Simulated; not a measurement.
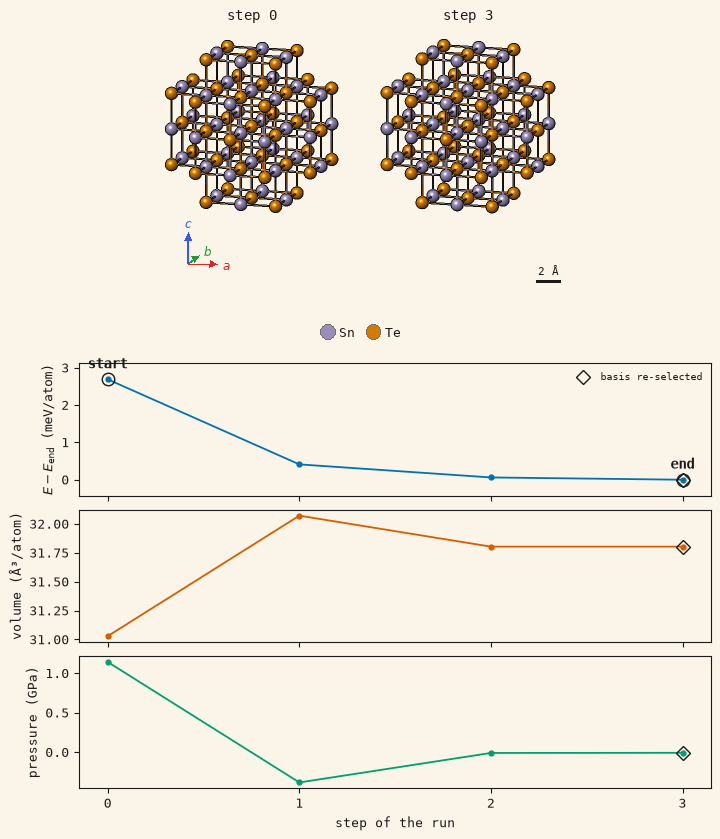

First and last geometry of a relaxation of a crystal of SnTe (built on the rocksalt type), with the history of the run. The picture is a ball-and-stick view of the conventional cell (4 times the calculation's cell), seen slightly off an axis. Lengths and directions refer to the drawn axes.

Method: DFT, r2SCAN+rVV10, plane waves, PAW.

Input file:
```yaml
crystal:
  lattice:
    - [0.0, 3.1423682294, 3.1423682294]
    - [3.1423682294, 0.0, 3.1423682294]
    - [3.1423682294, 3.1423682294, 0.0]
  atoms:
    - { symbol: Sn, position: [0.0, 0.0, 0.0] }
    - { symbol: Te, position: [0.5, 0.5, 0.5] }
kpoints:
  mp_grid: { grid: [6, 6, 6] }
hamiltonian:
  xc: r2scan
  dispersion: rvv10
scf:
  occupations: { method: fermi_dirac, width: 0.03 }
relax:
  f_tol: 0.01
  cell: {}
  max_steps: 120
output:
  write_density: true
  write_potential: true
  elf: true
  volumetric_format: npy
```

Command:
```bash
dft run input.yaml --threads 2 --pin off --max-ram 2211MiB --backend cpu --events-out ev --progress --plain --runs-dir out
```

What do the curves and the structures tell?

It converged. No atom moves by more than 0.005 Å relative to the cell. Cell: a = b = c 6.285 → 6.337 Å (+0.8 %). Volume +2.5 %. Among the contacts that change: Sn1–Te2 3.142 → 3.168 Å. The space group stays Fm-3m (No. 225). Over 2 accepted moves (3 points after the start) the energy falls by 2.7 meV per atom. All forces vanish by symmetry, so only the cell relaxes. The pressure goes from 1.14 to −0.01 GPa. At 1 point the geometry stayed and the basis and grid were re-selected for the new cell (energy shift of 0.1 meV per atom at most each time). Cost: 17 s on 2 threads of Arm Neoverse V1, with other jobs on the host, peak memory 0.63 GiB.
